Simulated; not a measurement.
## Single-point calculation of Ru

System: Ru (Im-3m, 1 atom in the cell).
Method: DFT, PBEsol, PAW with the program's default frozen-core files, scalar-relativistic, no spin polarisation.

Its volume is 0.71 times that of the source entry. It belongs to a series of runs on one base structure; here: volume scaled by 0.707, to set the pressure.

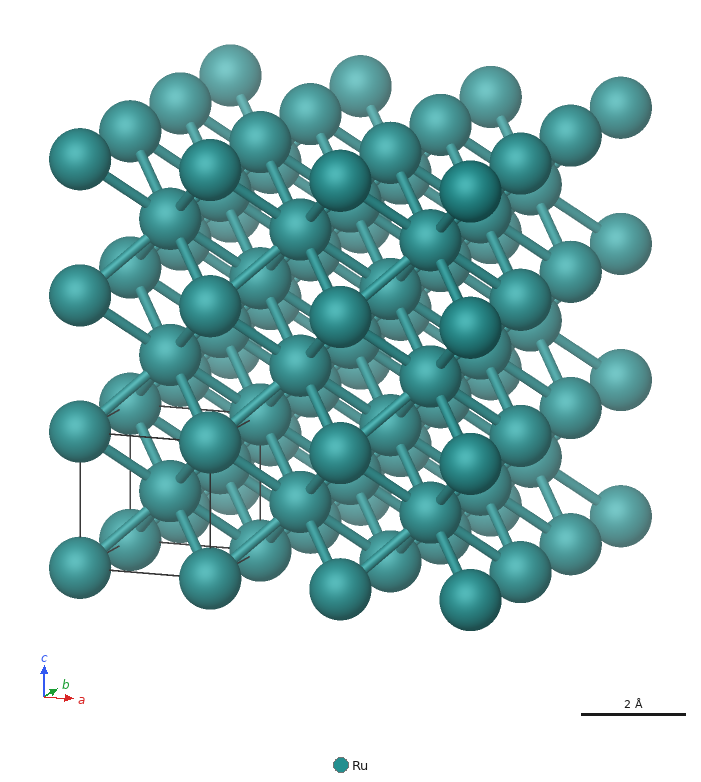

*The structure as given in the input (ball-and-stick view of the cell 2 times as large as that of the calculation, set on its symmetry axes, repeated 3 × 3 × 3, seen slightly off an axis). An atom can appear more than once, as a periodic image.*

Near neighbours in the periodic cell (some may lie outside the picture): Ru has 8 Ru at 2.33 Å.

### Input
```yaml
crystal:
  lattice:
    - [-1.3445531968, 1.3445531968, 1.3445531968]
    - [1.3445531968, -1.3445531968, 1.3445531968]
    - [1.3445531968, 1.3445531968, -1.3445531968]
  atoms:
    - { symbol: Ru, position: [0.0, 0.0, 0.0] }
kpoints:
  mp_grid: { grid: [20, 20, 20] }
scf:
  occupations: { method: fermi_dirac, width: 0.05 }
hamiltonian:
  xc: pbesol
  pseudopotentials: { kind: paw }
output:
  forces: true
  stress: true
  eigenvalues: true
  write_density: true
  write_potential: true
  elf: true
  volumetric_format: npy
```

Machine: 1 thread of Arm Neoverse V2, 112 GiB of memory available, shared host.

Launched with:
```bash
dft run input.yaml --threads 1 --pin off --max-ram 3584MiB --backend cpu --events-out ev --progress --plain --runs-dir out
```

### What the program printed
```
Engine: dft, aarch64-unknown-linux-gnu
Pseudopotentials: kind: paw
Pseudopotential: Ru, paw, valence charge 16, recommended cutoff 420 eV (normal), Ru.paw
Functional definition: PBEsol
  exchange = pbesol_x
  correlation = pbesol_c
Crystal: 1 atoms, lattice volume = 9.723 Å³
Basis set: ecut = 420 eV, 201 PW (Γ), exchange–correlation on 32×32×32 points (8 copies of the dense FFT grid, shifted against one another)
Bands: 12, of which v1, the nominal top of the filled ones, is band 8 counted from 1 (7 counted from 0)
Symmetry: 48 space group operations
Space group: Im-3m (ITA 229), of the structure as read, at distance tolerance 2.1e-5 Å
k-points: 256 of 8000
Non-local potential: Ru, projectors of the file, l = 0: 3, l = 1: 2, l = 2: 2, l = 3: 1
PAW form: soft (Blöchl's): semilocal exchange-correlation on the pseudo side does not see the compensation charge
PAW frozen core: Ru, regenerated for the run's functional, and the local potential with it (the file was generated under x = pbe(κ = 0.804, μ = 0.2195149727645171), c = pbe(β = 0.06672455060314922))
PAW one-centre angular grid: Ru, 590 points (default); XC on 64 Gauss nodes
Initial density: superposition of atomic densities (neutral atoms: chi_scale 0, normalization atom), corrected by the library's trained network
Initial wavefunctions: pseudopotential atomic-orbital guess
Functional: x = pbesol(κ = 0.804, μ = 0.12345679012345678), c = pbesol(β = 0.046)
SCF iter   1: F=—  HF=-5813.659268 eV  |F-HF|=—  |Δ(HF+E_count)|=         —  Δρ=2.18e-2  dr2=3.39e-2  ethr=1.77e-3  ⟨swp⟩=5.1  Hψ=17506  notcnv=0
preconditioner: auto → none  [metal: Δε(μ)=0.008 eV  Ē_g=15.270 eV  σ=0.050 eV  W_gap=0.04  n_scr=0 (ndim 8)  ℏωp=33.7 eV  f_vac=0.000  D(μ)=1.23/eV (n_scr^D=18)]
SCF iter   2: F=—  HF=-5813.640960 eV  |F-HF|=—  |Δ(HF+E_count)|=   1.83e-2  Δρ=5.15e-3  dr2=7.33e-4  ethr=2.12e-4  ⟨swp⟩=2.9  Hψ=8068  notcnv=0  defer=12
SCF iter   3: F=—  HF=-5813.640844 eV  |F-HF|=—  |Δ(HF+E_count)|=   1.16e-4  Δρ=2.29e-3  dr2=1.43e-4  ethr=4.58e-6  ⟨swp⟩=2.0  Hψ=3316  notcnv=0  defer=12
SCF iter   4: F=—  HF=-5813.640958 eV  |F-HF|=—  |Δ(HF+E_count)|=   1.14e-4  Δρ=2.00e-4  dr2=8.20e-7  ethr=8.93e-7  ⟨swp⟩=2.8  Hψ=4878  notcnv=0  defer=12
SCF iter   5: F=—  HF=-5813.640958 eV  |F-HF|=—  |Δ(HF+E_count)|=   4.11e-7  Δρ=1.89e-5  dr2=1.94e-8  ethr=5.12e-9  ⟨swp⟩=2.3  Hψ=5068  notcnv=0  defer=12
SCF iter   6: F=-5813.640958 eV  HF=-5813.640958 eV  |F-HF|=1.12e-10  |Δ(HF+E_count)|=   5.93e-9  Δρ=1.14e-6  dr2=2.22e-11  ethr=1.21e-10  ⟨swp⟩=5.1  Hψ=16546  notcnv=0
SCF 1 converged in 6 iterations: F = -5813.640958 eV  dr2 = 2.22e-11
  greatest PAW one-centre occupation: 0.999 electrons in one spin orbital (limit 2), on the Ru atom at site 0 (counted from 0), in its partial waves of l = 0
```

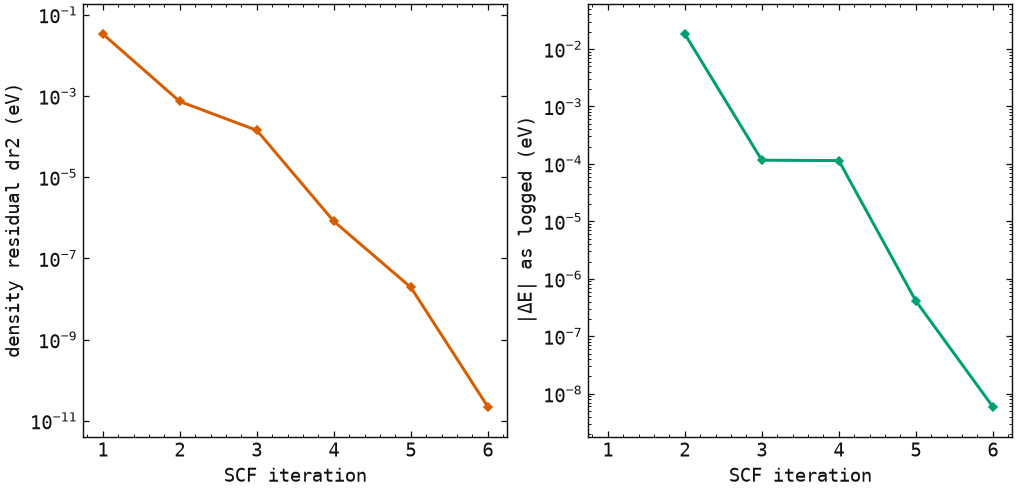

*Convergence of the self-consistent field: density residual dr2 and size of the energy change against the SCF iteration.*

The residual falls at every step.

```
SCF converged after 6 iterations
Free energy (F): -5813.640958 eV
Harris-Foulkes:  -5813.640958 eV  (|F-HF|=1.12e-10)
Internal energy: -5813.630774 eV  (E = F + TS)
E sigma→0 (E₀):  -5813.635866 eV
Entropy (-TS):   -0.010184 eV (-10.184 meV/atom)
Fermi energy:    34.867182 eV
--- Per-component energies (eV) ---
  E_band       = 108.160849
  E_kinetic    = 535.767824
  E_local      = -910.896243  (includes V_loc(G=0)·N_el)
  E_nonlocal   = 350.908662
  E_hartree    = 302.950814
  E_xc         = -195.817273
  E_vxc        = -247.118167  (∫ρ·V_xc dr)
  E_paw        = -3402.411379  (= ΣΔE_a)
  E_vpaw       = -226.402771  (= ΣTr[D̂ρ^β])
  E_aug_tail   = -0.000248  (compensation charges beyond the density's cutoff)
  E_ewald      = -2494.386227
  E_core_change = 0.253296  (= ΣΔE_core)
  E_smearing   = -0.010184  (= −TS)
  E_closure    = 0.000000  (closes the sum)
  Σ components = -5813.640958   (vs F -5813.640958, Δ=0.00e0)
--- Forces (eV/Å), atoms counted from 1 ---
  atom   1  Ru    -0.00000000    -0.00000000     0.00000000
  max |Σ_I F_I| component: 6.16e-32 eV/Å
--- Stress (GPa, compression-positive) ---
      241.202871       0.000000      -0.000000
        0.000000     241.202871       0.000000
        0.000000      -0.000000     241.202871
  P = ⅓ Tr σ = 241.2029 GPa (2412.029 kbar)
--- Band table (eV; the first three rows and the last of 256) ---
  k-point 0: bands = ["-39.4057", "-7.6677", "-7.6677", "-7.6677", "24.8587", "30.1820", "30.1820", "30.1820", "34.5567", "34.5567", "51.3145", "51.3145"]
  k-point 1: bands = ["-39.3885", "-7.7502", "-7.6924", "-7.6687", "25.0241", "30.0890", "30.1749", "30.3399", "34.4101", "34.5582", "51.4479", "51.5830"]
  k-point 2: bands = ["-39.3384", "-7.9869", "-7.7638", "-7.6717", "25.4842", "29.8276", "30.1486", "30.8077", "34.0718", "34.5685", "51.7871", "52.3561"]
  k-point 255: bands = ["-38.1688", "-9.7295", "-9.7295", "-9.7295", "24.2840", "24.2840", "38.1005", "38.1005", "38.1005", "46.7363", "46.7363", "46.7363"]
```

### File rho_z.tsv
```
# z_ang	rho[e/angstrom^3]
# format = dft-planar-average/11
# lattice	-1.344553197	1.344553197	1.344553197
# lattice	1.344553197	-1.344553197	1.344553197
# lattice	1.344553197	1.344553197	-1.344553197
# sites	1
# site	44	0.000000000	0.000000000	0.000000000
0.000000	2.768822e0
0.145552	2.680705e0
0.291104	2.425772e0
0.436656	2.038903e0
0.582209	1.591671e0
0.727761	1.175653e0
0.873313	8.638782e-1
1.018865	6.871653e-1
1.164417	6.333894e-1
1.309969	6.871653e-1
1.455522	8.638782e-1
1.601074	1.175653e0
1.746626	1.591671e0
1.892178	2.038903e0
2.037730	2.425772e0
2.183282	2.680705e0
```

### File v_z.tsv
```
# z_ang	v_es[eV]	v_tot[eV]
# format = dft-planar-average/11
# xc	pbesol
# density_cutoff_ev	1680
# datasets	Ru=:simpson_from_first_knot:soft:shift=-789949
# lattice	-1.344553197	1.344553197	1.344553197
# lattice	1.344553197	-1.344553197	1.344553197
# lattice	1.344553197	1.344553197	-1.344553197
# sites	1
# site	44	0.000000000	0.000000000	0.000000000
0.000000	-2.087654e0	-2.041607e1
0.145552	-1.028996e0	-1.922123e1
0.291104	1.993631e0	-1.578595e1
0.436656	6.560206e0	-1.054918e1
0.582209	1.205075e1	-4.198131e0
0.727761	1.768129e1	2.360988e0
0.873313	2.255615e1	8.075769e0
1.018865	2.584265e1	1.196812e1
1.164417	2.700276e1	1.335596e1
1.309969	2.584265e1	1.196812e1
1.455522	2.255615e1	8.075769e0
1.601074	1.768129e1	2.360988e0
1.746626	1.205075e1	-4.198131e0
1.892178	6.560206e0	-1.054918e1
2.037730	1.993631e0	-1.578595e1
2.183282	-1.028996e0	-1.922123e1
```

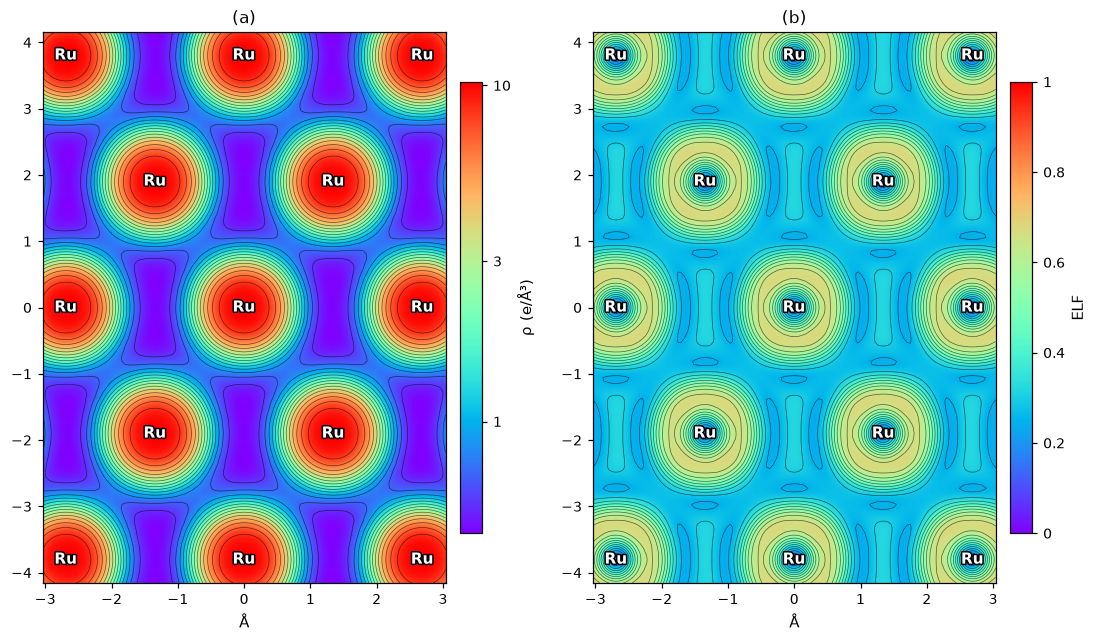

*(a) valence electron density; (b) electron localisation function on the (11̄0) plane of the conventional cell.*

Atoms in the plane: Ru. Ru–Ru (2.33 Å): ρ at the midpoint is about 0.75 e/Å³; the ELF is about 0.25 at the midpoint (no shared electron pair). Away from the nuclei the density in this plane falls to 0.46 e/Å³ at its lowest. The strong features right at Ru lie inside the PAW spheres (semicore, d or f shells) and say nothing about bonding. In a PAW calculation such maps are meaningful between the atoms, not at the nuclei.

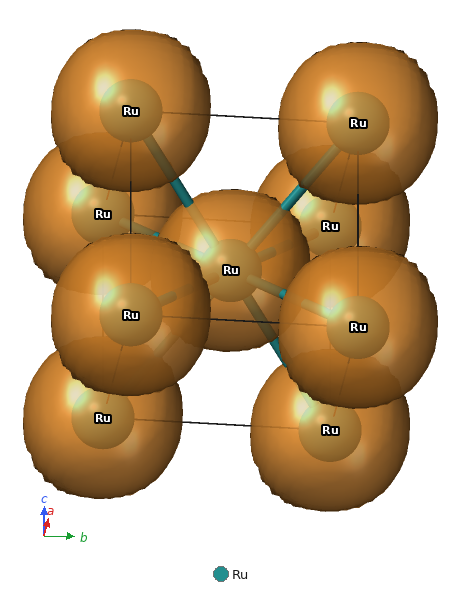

*Isosurface of the valence pseudo-density at 1 e/Å³ (orange), seen at an oblique angle. Sticks mark near contacts. The outline is the cell set on symmetry axes.*

At this value the density breaks into separate islands; it holds about 75 % of the electrons treated as valence (semicore included). It is pinched off along the Ru–Ru (2.33 Å) contacts. On the grid the lowest density along these lines, outside the cores, is 0.75 e/Å³ (Ru–Ru, 2.33 Å).

### Key numbers

- outcome: converged
- space group (tolerance 0.01 Å): Im-3m (229)
- electrons treated: 16
- free energy: −5813.6410 eV
- Fermi energy: 34.867 eV
- pressure: 241.20 GPa
- largest force (length of the vector): under 0.001 eV/Å
- wall time: 2.5 s
- peak memory: 0.29 GiB

The cell is under a pressure of 241 GPa at this level, so it is not at its equilibrium volume.
